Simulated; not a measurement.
A series of calculations on ZrAlH3OCl3F

### Relaxation

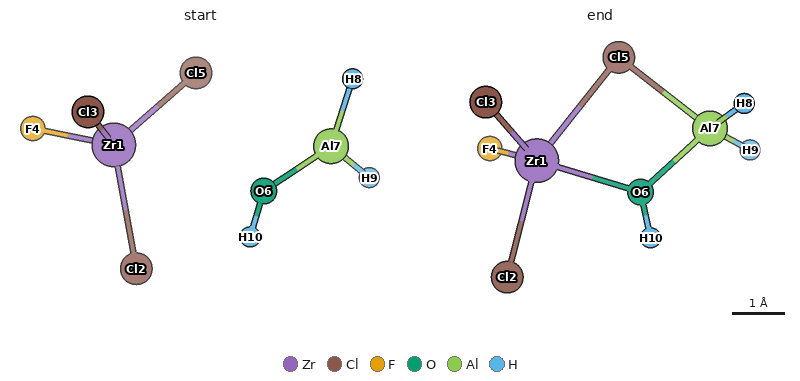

The structure of ZrAlH3OCl3F before (left) and after (right) a relaxation, at one scale.

The picture is a ball-and-stick view, seen face on.

The run was meant to prepare an end point of a later path (reaction) calculation, from a guessed geometry; whether the relaxed structure still is that end point isn't judged here.

These are results of RHF/def2-SVP, not measurements.

Input
```yaml
crystal:
  periodic: [false, false, false]
  atoms:
    - { symbol: Zr, position_ang: [0.020145, 0.249046, -0.094752] }
    - { symbol: Cl, position_ang: [0.010758, 0.431658, 2.376774] }
    - { symbol: Cl, position_ang: [2.101089, 0.600927, -1.112618] }
    - { symbol: F, position_ang: [-1.026734, 1.686569, -0.678214] }
    - { symbol: Cl, position_ang: [-1.133637, -1.671893, -0.911676] }
    - { symbol: O, position_ang: [1.325621, -2.344303, 1.367414] }
    - { symbol: Al, position_ang: [0.597215, -3.844836, 0.940676] }
    - { symbol: H, position_ang: [1.199751, -4.575114, -0.311825] }
    - { symbol: H, position_ang: [-0.53353, -4.426329, 1.869637] }
    - { symbol: H, position_ang: [1.167722, -1.862825, 2.193186] }
basis:
  gaussian: { orbitals: def2-SVP }
hamiltonian:
  xc: hf
relax:
  f_tol: 0.03
  max_steps: 50
```

Command:
```bash
dft run input.yaml --threads 4 --pin off --max-ram 5120MiB --backend cpu --events-out ev --progress --plain --runs-dir out
```

Q: What changed between the two?

A: Over 20 geometry steps the energy falls by 31.8 kcal/mol. The largest force component goes from 1.5 to 0.03 eV/Å. The largest move after the best rigid fit is that of F4, 1.26 Å. Largest moves by element: F 1.26 Å, Cl 1.14 Å, O 0.78 Å, H 0.76 Å, Al 0.63 Å, Zr 0.59 Å. Near-neighbour distances that change, for instance: Zr1–O6 3.251 → 2.128 Å, Cl5–Al7 3.339 → 2.324 Å, Zr1–Al7 4.262 → 3.444 Å, Zr1–H10 3.318 → 2.727 Å. New bonds form, among them: Cl5–Al7 (3.34 → 2.32 Å), Zr1–O6 (3.25 → 2.13 Å). Bond angles that change, for instance: Cl2–Zr1–Cl5 113.5° → 155.9°, Cl3–Zr1–Cl5 113.7° → 95.1°, F4–Zr1–Cl5 104.0° → 88.2°.

Limits of the set-up: the start holds two separate molecules, 2.6 Å apart at their closest, whose relative position is a soft coordinate and is computed without a dispersion correction; Hartree-Fock leaves out electron correlation.

### Relaxation

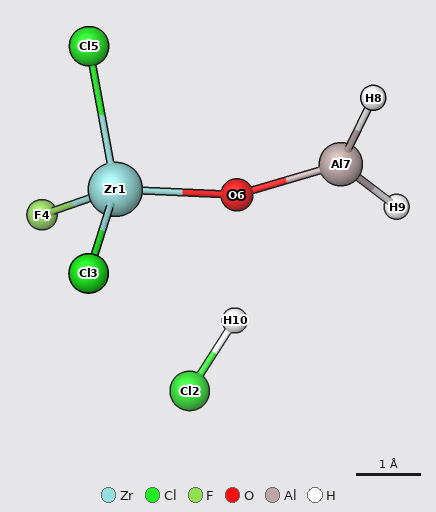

Starting structure of ZrAlH$_{3}$OCl$_{3}$F. The picture is a ball-and-stick view, seen at a tilt.

The run was meant to prepare an end point of a later path (reaction) calculation, from a guessed geometry; whether the relaxed structure still is that end point isn't judged here.

Method: RHF/def2-SVP.

Input
```yaml
crystal:
  periodic: [false, false, false]
  atoms:
    - { symbol: Zr, position_ang: [0.127643, -0.45148, -0.560433] }
    - { symbol: Cl, position_ang: [0.915356, 0.190612, 3.017819] }
    - { symbol: Cl, position_ang: [2.235795, 0.554837, -0.966935] }
    - { symbol: F, position_ang: [-1.158298, 0.777053, 0.087144] }
    - { symbol: Cl, position_ang: [-0.721163, -1.259574, -2.620676] }
    - { symbol: O, position_ang: [0.28213, -2.051939, 0.6397] }
    - { symbol: Al, position_ang: [0.454485, -3.711666, 1.037633] }
    - { symbol: H, position_ang: [0.896892, -4.707793, -0.090252] }
    - { symbol: H, position_ang: [0.167933, -4.107116, 2.53013] }
    - { symbol: H, position_ang: [0.527627, -0.990033, 2.564471] }
basis:
  gaussian: { orbitals: def2-SVP }
hamiltonian:
  xc: hf
relax:
  f_tol: 0.03
  max_steps: 50
```

Launched with:
```bash
dft run input.yaml --threads 4 --pin off --max-ram 5120MiB --backend cpu --events-out ev --progress --plain --runs-dir out
```

**Predict the outcome.**

The largest move after the best rigid fit is that of H8, 2.31 Å. By element the largest moves are H 2.31 Å, Cl 1.65 Å, F 1.23 Å, O 0.68 Å, Al 0.42 Å, Zr 0.35 Å. Some distances before and after: Cl2–Al7 4.400 → 2.896 Å, Zr1–O6 2.006 → 1.874 Å, Cl2–H10 1.323 → 1.284 Å, Zr1–F4 1.893 → 1.929 Å. Among the angles between lasting bonds that change: F4–Zr1–O6 111.4° → 100.2°, Zr1–O6–Al7 156.7° → 162.8°, Cl5–Zr1–O6 106.0° → 111.3°. Among other motions, torsion angles change about Zr1–O6 by about 140°, O6–Al7 by about 110°. Over 41 accepted moves (49 points after the start) the energy falls by 0.459 eV. The largest force component goes from 1.5 to 0.025 eV/Å. The line search rejected the trial steps at points 3, 10, 14, 18, 24, 35, 45, 48 of the run, counted from 0. The forces were under the threshold at step 46 (counted from 0), but the run went on from there.

Step by step:

```tsv
step	E − E(0), eV	largest force component, eV/Å	note
0	0.0000	1.5238	
1	-0.0852	1.7175	
2	-0.1291	1.4605	
3	-0.1143	1.7862	rejected
4	-0.1782	0.7535	
5	-0.2021	0.3830	
6	-0.2241	0.2853	
7	-0.2477	0.1909	
8	-0.2579	0.2319	
9	-0.2589	0.2096	
10	-0.2151	1.5339	rejected
12	-0.2694	0.1293	
14	-0.2516	1.0519	rejected
16	-0.2844	0.2638	
18	-0.2853	0.9589	rejected
20	-0.3088	0.2008	
22	-0.3119	0.6581	
24	-0.3169	0.5003	rejected
26	-0.3378	0.0771	
28	-0.3465	0.2331	
31	-0.3832	0.1656	
33	-0.4196	0.3519	
35	-0.4340	0.6213	rejected
37	-0.4471	0.1133	
39	-0.4517	0.0980	
41	-0.4546	0.1213	
43	-0.4567	0.0954	
45	-0.4567	0.2365	rejected
47	-0.4582	0.0339	
49	-0.4585	0.0253
```

The structure at the end:

```xyz
10

Zr    0.2287   -0.5567   -0.8766
Cl    0.3392   -1.3359    3.2430
Cl    2.1778    0.1231   -2.0701
F    -0.0713    0.6054    0.6340
Cl   -1.7080   -0.6393   -2.2653
O     0.5034   -2.1867    0.0062
Al    0.6647   -3.4047    1.2429
H     2.1227   -3.8162    1.6478
H    -0.6331   -4.2095    1.6052
H     0.1044   -0.3366    2.4715
```

After the run, drawn alike:

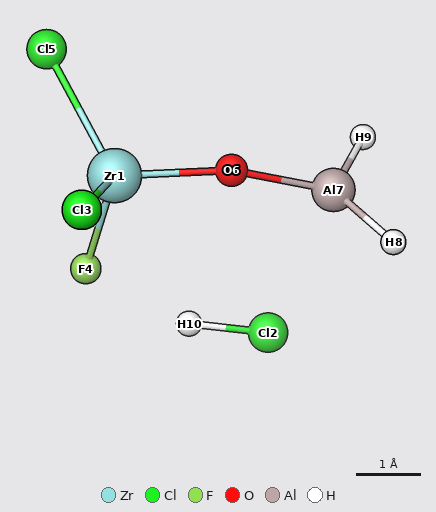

Limits of the set-up: the start holds two separate molecules, 2.2 Å apart at their closest, whose relative position is a soft coordinate and is computed without a dispersion correction; Hartree-Fock leaves out electron correlation.

### Path

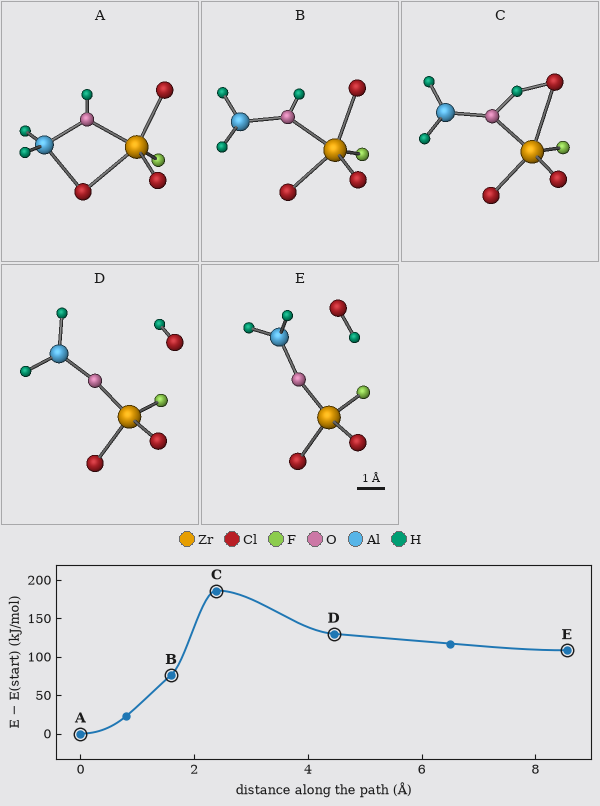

NEB run on ZrAlH₃OCl₃F. Images are numbered from 0 (start) to 6 (end). Frames A to E are images 0, 2, 3, 4, 6. A ball-and-stick model, seen face on.

Level of theory: RHF/def2-SVP. Settings: 5 movable images; climbing image; force threshold 0.05 eV/Å; iteration limit 60; starting path through a guess of the saddle point.

Read off the barrier and say what moves.

The energy climbs by 186.2 kJ/mol to image 3 and then falls by 77.8 kJ/mol, so the end point sits at +108.4 kJ/mol. Breaking: Al–Cl (2.32 → 5.06 Å), H–O (0.95 → 3.11 Å), Cl–Zr (2.39 → 4.19 Å). Forming: Cl–H (2.90 → 1.28 Å). The band converged in 31 iterations. The largest component of the band force went from 59 to 0.043 eV/Å. The climbing image converged on the top of the path. Its vibrational analysis gives 2 imaginary modes over 30i cm⁻¹, so it isn't confirmed as a transition state.

Limits of the set-up: Hartree-Fock leaves out electron correlation.

The run took 4.9 min on 4 threads of INTEL(R) XEON(R) PLATINUM 8581C CPU @ 2.10GHz (Emerald Rapids), with other jobs on the host, peak memory 0.5 GiB.
